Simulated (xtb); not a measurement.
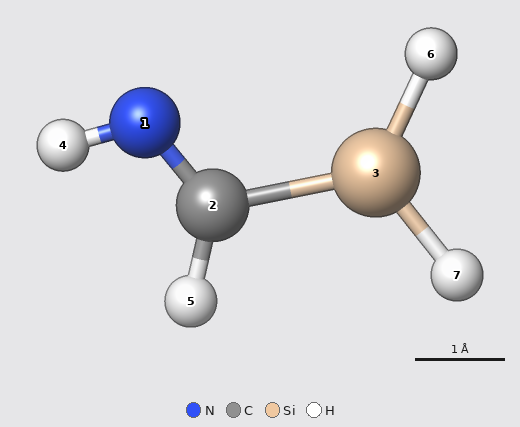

Fig. 1: The structure as given in the input (ball-and-stick view, seen on its broad side; atoms are numbered from 1 in the order of the input). Bond lengths as drawn: C–H 1.13 Å, C–N 1.22 Å, C–Si 1.88 Å, H–N 0.96 Å and H–Si 1.48 to 1.49 Å.

Geometry relaxation, with input and output: CH4NSi (part 1 of 2)

- system: CH4NSi, multiplicity 2, SMILES N=C[SiH2]
- method: GFN2-xTB (xtb 6.7.1)

Input (start.xyz)
```
7
CH4NSi
N     -1.54282000    -0.16513000    -0.15108000
C     -0.38506000    -0.14020000    -0.52638000
Si     0.94452000     0.22830000     0.75186000
H     -2.17016000    -0.31458000    -0.86440000
H      0.01345000    -0.27526000    -1.57184000
H      0.71706000     0.47977000     2.20704000
H      2.35083000     0.12868000     0.30823000
```

File detailed.inp
```
$chrg 0
$spin 1
$opt
   hessian=lindh
$end
```

Run on 1 thread of Intel Xeon @ 2.70GHz, 189 GiB of memory available, shared host.

Command:
```bash
xtb start.xyz --input detailed.inp --opt normal --gfn 2 > start.out 2> xtb.err
```

Log
```
* xtb version 6.7.1
   ID    Z sym.   atoms
    1    7 N      1
    2    6 C      2
    3   14 Si     3
    4    1 H      4-7

           -------------------------------------------------
          |                Calculation Setup                |
           -------------------------------------------------

          program call               : xtb start.xyz --input detailed.inp --opt normal --gfn 2
          coordinate file            : start.xyz
          omp threads                :                     1

           -------------------------------------------------
          |                 G F N 2 - x T B                 |
           -------------------------------------------------

      * Hamiltonian:
        H0-scaling (s, p, d)           1.850000    2.230000    2.230000
        zeta-weighting                 0.500000
      * Dispersion:
        s8                             2.700000
        a1                             0.520000
        a2                             5.000000
        s9                             5.000000
      * Repulsion:
        kExp                           1.500000    1.000000
        rExp                           1.000000
      * Coulomb:
        alpha                          2.000000
        third order                    shell-resolved
        anisotropic                    true
        a3                             3.000000
        a5                             4.000000
        cn-shift                       1.200000
        cn-exp                         4.000000
        max-rad                        5.000000

          ...................................................
          :                      SETUP                      :
          :.................................................:
          :  # basis functions                  22          :
          :  # atomic orbitals                  21          :
          :  # shells                           11          :
          :  # electrons                        17          :
          :  max. iterations                   250          :
          :  Hamiltonian                  GFN2-xTB          :
          :  restarted?                      false          :
          :  GBSA solvation                  false          :
          :  PC potential                    false          :
          :  electronic temp.          300.0000000     K    :
          :  accuracy                    1.0000000          :
          :  -> integral cutoff          0.2500000E+02      :
          :  -> integral neglect         0.1000000E-07      :
          :  -> SCF convergence          0.1000000E-05 Eh   :
          :  -> wf. convergence          0.1000000E-03 e    :
          :  Broyden damping             0.4000000          :
          :  net charge                          0          :
          :  unpaired electrons                  1          :
          ...................................................

 iter      E             dE          RMSdq      gap      omega  full diag
   1     -8.8189116 -0.881891E+01  0.499E+00    2.24       0.0  T
   2     -8.8413990 -0.224874E-01  0.373E+00    2.00       1.0  T
   3     -8.8434042 -0.200511E-02  0.221E+00    1.94       1.0  T
   4     -8.8428279  0.576279E-03  0.885E-01    2.00       1.0  T
   5     -8.8444464 -0.161854E-02  0.322E-01    1.92       1.0  T
   6     -8.8447273 -0.280881E-03  0.951E-02    1.96       1.0  T
   7     -8.8447297 -0.244531E-05  0.184E-02    1.96       2.1  T
   8     -8.8447301 -0.352685E-06  0.665E-03    1.96       5.7  T
   9     -8.8447301 -0.134296E-07  0.186E-03    1.96      20.3  T
  10     -8.8447301 -0.214044E-08  0.697E-04    1.96      54.2  T
  11     -8.8447301 -0.506803E-09  0.254E-04    1.96     148.7  T

   *** convergence criteria satisfied after 11 iterations ***

         #    Occupation            Energy/Eh            Energy/eV
      -------------------------------------------------------------
         1        2.0000           -0.7026859             -19.1211
       ...           ...                  ...                  ...
         3        2.0000           -0.5310476             -14.4505
         4        2.0000           -0.5146531             -14.0044
         5        2.0000           -0.4569694             -12.4348
         6        2.0000           -0.4346024             -11.8261
         7        2.0000           -0.4240685             -11.5395
         8        2.0000           -0.3530962              -9.6082
         9        1.0000           -0.2809775              -7.6458 (HOMO)
        10                         -0.2091151              -5.6903 (LUMO)
        11                         -0.1685971              -4.5878
        12                         -0.1658031              -4.5117
        13                         -0.1469148              -3.9978
        14                         -0.0972828              -2.6472
       ...                                ...                  ...
        21                          0.7486003              20.3705
      -------------------------------------------------------------
                  HL-Gap            0.0718624 Eh            1.9555 eV
             Fermi-level           -0.2810415 Eh           -7.6475 eV

 SCC (total)                   0 d,  0 h,  0 min,  0.005 sec
 SCC setup                      ...        0 min,  0.000 sec (  2.062%)
 Dispersion                     ...        0 min,  0.000 sec (  0.849%)
 classical contributions        ...        0 min,  0.000 sec (  1.143%)
 integral evaluation            ...        0 min,  0.001 sec ( 14.848%)
 iterations                     ...        0 min,  0.002 sec ( 51.724%)
 molecular gradient             ...        0 min,  0.001 sec ( 26.158%)
 printout                       ...        0 min,  0.000 sec (  3.041%)

         :::::::::::::::::::::::::::::::::::::::::::::::::::::
         ::                     SUMMARY                     ::
         :::::::::::::::::::::::::::::::::::::::::::::::::::::
         :: total energy              -8.713436948086 Eh    ::
         :: gradient norm              0.142547268529 Eh/a0 ::
         :: HOMO-LUMO gap              1.955475195766 eV    ::
         ::.................................................::
         :: SCC energy                -8.844729722028 Eh    ::
         :: -> isotropic ES            0.019066611759 Eh    ::
         :: -> anisotropic ES          0.001371460538 Eh    ::
         :: -> anisotropic XC          0.010928009731 Eh    ::
         :: -> dispersion             -0.003339416313 Eh    ::
         :: repulsion energy           0.131292773942 Eh    ::
         :: add. restraining           0.000000000000 Eh    ::
         :: total charge               0.000000000000 e     ::
         :::::::::::::::::::::::::::::::::::::::::::::::::::::

      -----------------------------------------------------------
     |                   =====================                   |
     |                        A N C O P T                        |
     |                   =====================                   |
     |               Approximate Normal Coordinate               |
     |                Rational Function Optimizer                |
      -----------------------------------------------------------
      -----------------------------------------------------------
     |                   =====================                   |
     |                        A N C O P T                        |
     |                   =====================                   |
     |               Approximate Normal Coordinate               |
     |                Rational Function Optimizer                |
      -----------------------------------------------------------

          ...................................................
          :                      SETUP                      :
          :.................................................:
          :   optimization level            normal          :
          :   max. optcycles                   200          :
          :   ANC micro-cycles                  20          :
          :   degrees of freedom                15          :
          :.................................................:
          :   RF solver                   davidson          :
          :   write xtbopt.log                true          :
          :   linear?                        false          :
          :   energy convergence         0.5000000E-05 Eh   :
          :   grad. convergence          0.1000000E-02 Eh/α :
          :   maxmium RF displ.          1.0000000          :
          :   Hlow (freq-cutoff)         0.1000000E-01      :
          :   Hmax (freq-cutoff)         5.0000000          :
          :   S6 in model hess.         20.0000000          :
          ...................................................

generating ANC from exact Hessian ...
Using Lindh-Hessian (2007)
 Shifting diagonal of input Hessian by    9.3422914727427676E-003
 Lowest  eigenvalues of input Hessian
    0.000000    0.000000    0.000000    0.000000    0.000000    0.000000
    0.010000    0.010903    0.022348    0.031940    0.038252    0.051387
    0.120518    0.139083    0.210362    0.507511    0.586413    0.679243
 Highest eigenvalues
    0.507511    0.586413    0.679243    1.318142    1.607174    2.256105

........................................................................
.............................. CYCLE    1 ..............................
........................................................................

 iter      E             dE          RMSdq      gap      omega  full diag
   1     -8.8447301 -0.884473E+01  0.358E-05    1.96       0.0  T
   2     -8.8447301 -0.817124E-12  0.177E-05    1.96    2132.4  T
   3     -8.8447301 -0.905942E-13  0.156E-05    1.96    2429.1  T
     SCC iter.                  ...        0 min,  0.001 sec
     gradient                   ...        0 min,  0.001 sec
 * total energy  :    -8.7134369 Eh     change       -0.7654677E-10 Eh
   gradient norm :     0.1425490 Eh/α   predicted     0.0000000E+00 (-100.00%)
   displ. norm   :     0.1638861 α      lambda       -0.1625008E-01
   maximum displ.:     0.0980940 α      in ANC's #10, #7, #13, ...

........................................................................
.............................. CYCLE    2 ..............................
........................................................................

 iter      E             dE          RMSdq      gap      omega  full diag
   1     -8.8331172 -0.883312E+01  0.105E+00    1.79       0.0  T
   2     -8.8333368 -0.219552E-03  0.787E-01    1.98       1.0  T
   3     -8.8355267 -0.218991E-02  0.394E-01    1.85       1.0  T
   4     -8.8356329 -0.106254E-03  0.109E-01    1.88       1.0  T
   5     -8.8356499 -0.169990E-04  0.510E-02    1.87       1.0  T
   6     -8.8356496  0.337027E-06  0.336E-02    1.87       1.1  T
   7     -8.8356511 -0.147691E-05  0.578E-03    1.87       6.5  T
   8     -8.8356511 -0.136609E-07  0.197E-03    1.87      19.1  T
   9     -8.8356511 -0.254433E-08  0.630E-04    1.87      60.0  T
  10     -8.8356511 -0.218877E-09  0.200E-04    1.87     188.9  T
     SCC iter.                  ...        0 min,  0.002 sec
     gradient                   ...        0 min,  0.001 sec
 * total energy  :    -8.7234096 Eh     change       -0.9972699E-02 Eh
   gradient norm :     0.0412085 Eh/α   predicted    -0.8343269E-02 ( -16.34%)
   displ. norm   :     0.0876353 α      lambda       -0.2037086E-02
   maximum displ.:     0.0403953 α      in ANC's #10, #4, #7, ...

........................................................................
.............................. CYCLE    3 ..............................
........................................................................

 iter      E             dE          RMSdq      gap      omega  full diag
   1     -8.8347262 -0.883473E+01  0.437E-01    1.84       0.0  T
   2     -8.8347391 -0.128736E-04  0.329E-01    1.91       1.0  T
   3     -8.8351203 -0.381206E-03  0.175E-01    1.86       1.0  T
   4     -8.8351439 -0.235900E-04  0.374E-02    1.87       1.0  T
   5     -8.8351459 -0.202337E-05  0.184E-02    1.87       2.1  T
   6     -8.8351460 -0.113163E-06  0.114E-02    1.87       3.3  T
   7     -8.8351462 -0.201865E-06  0.223E-03    1.87      17.0  T
   8     -8.8351462 -0.784436E-09  0.870E-04    1.87      43.5  T
   9     -8.8351462 -0.675538E-09  0.244E-04    1.87     154.7  T
     SCC iter.                  ...        0 min,  0.002 sec
     gradient                   ...        0 min,  0.001 sec
 * total energy  :    -8.7246258 Eh     change       -0.1216163E-02 Eh
   gradient norm :     0.0137369 Eh/α   predicted    -0.1026364E-02 ( -15.61%)
   displ. norm   :     0.0926311 α      lambda       -0.4521274E-03
   maximum displ.:     0.0518789 α      in ANC's #1, #6, #3, ...

........................................................................
.............................. CYCLE    4 ..............................
........................................................................

 iter      E             dE          RMSdq      gap      omega  full diag
   1     -8.8346676 -0.883467E+01  0.267E-01    1.87       0.0  T
   2     -8.8346690 -0.140576E-05  0.152E-01    1.90       1.0  T
   3     -8.8346965 -0.274749E-04  0.138E-01    1.87       1.0  T
   4     -8.8347346 -0.381461E-04  0.152E-02    1.88       2.5  T
   5     -8.8347347 -0.133102E-06  0.902E-03    1.88       4.2  T
   6     -8.8347348 -0.567679E-07  0.360E-03    1.88      10.5  T
   7     -8.8347348 -0.246966E-07  0.939E-04    1.88      40.2  T
   8     -8.8347348 -0.198227E-09  0.364E-04    1.88     103.9  T
     SCC iter.                  ...        0 min,  0.001 sec
     gradient                   ...        0 min,  0.001 sec
 * total energy  :    -8.7247228 Eh     change       -0.9701692E-04 Eh
   gradient norm :     0.0068389 Eh/α   predicted    -0.2280036E-03 ( 135.01%)
   displ. norm   :     0.0696099 α      lambda       -0.2748223E-03
   maximum displ.:     0.0444006 α      in ANC's #3, #2, #6, ...

........................................................................
.............................. CYCLE    5 ..............................
........................................................................

 iter      E             dE          RMSdq      gap      omega  full diag
   1     -8.8351747 -0.883517E+01  0.171E-01    1.89       0.0  T
   2     -8.8351758 -0.108569E-05  0.110E-01    1.90       1.0  T
   3     -8.8351566  0.191526E-04  0.734E-02    1.89       1.0  T
   4     -8.8351791 -0.224347E-04  0.137E-02    1.89       2.8  T
   5     -8.8351791 -0.707141E-08  0.368E-03    1.89      10.3  T
   6     -8.8351791 -0.579196E-07  0.103E-03    1.89      36.6  T
   7     -8.8351791 -0.790056E-09  0.305E-04    1.89     124.1  T
   8     -8.8351791 -0.324096E-10  0.769E-05    1.89     491.6  T
     SCC iter.                  ...        0 min,  0.001 sec
     gradient                   ...        0 min,  0.001 sec
 * total energy  :    -8.7248380 Eh     change       -0.1152046E-03 Eh
   gradient norm :     0.0042644 Eh/α   predicted    -0.1380788E-03 (  19.86%)
   displ. norm   :     0.0214740 α      lambda       -0.3706717E-04
   maximum displ.:     0.0134598 α      in ANC's #2, #3, #5, ...

........................................................................
.............................. CYCLE    6 ..............................
........................................................................
```

The xtb run behind this (7 atoms in its input) took 0.09 s on one thread of Intel Xeon at 2.7 GHz. The machine was shared, so the time is rough.
